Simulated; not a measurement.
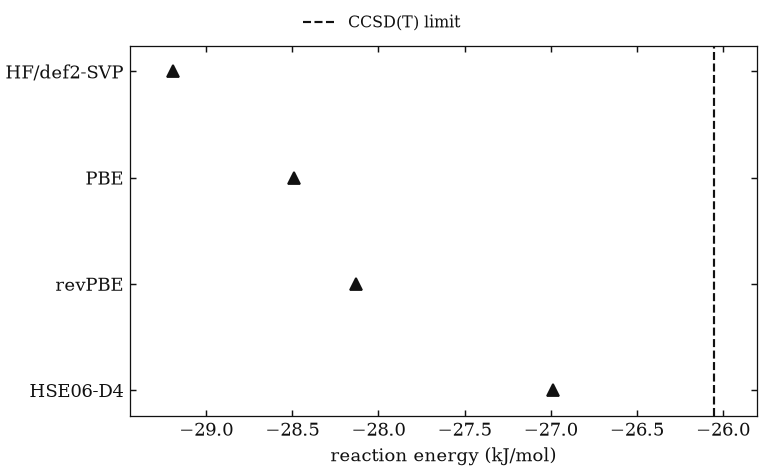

Electronic reaction energy of B₂NH₅ (BNB) + SiH₄O₄ (O[Si](O)(O)O) → BSiH₅O₄ (BO[Si](O)(O)O) + BNH₄ (BN) (SMILES in brackets) at several levels (functionals in def2-TZVPP unless a basis is named), isolated molecules at PBE0-D4 triple-zeta geometries, minima by their frequencies, no zero-point or thermal terms. The line is frozen-core CCSD(T) at the basis limit (MP2 extrapolated from triple and quadruple zeta, plus CCSD(T) less MP2 in a smaller set). No dispersion term is added to PBE and revPBE. The distance of HF/def2-SVP to the limit includes basis error.

What range do the values span, the line included?

From −29.2 kJ/mol (HF/def2-SVP) to −26.1 kJ/mol (CCSD(T) limit).

What do zero-point energy and temperature add?

Zero-point change −1.4 kJ/mol; at 298.15 K and 1 bar the CCSD(T) limit plus thermal terms gives an enthalpy of reaction of −25.5 and a free energy of −31.1 kJ/mol (harmonic PBE0-D4 modes, ideal gas).

Known limits of this run: one conformer of each flexible molecule.
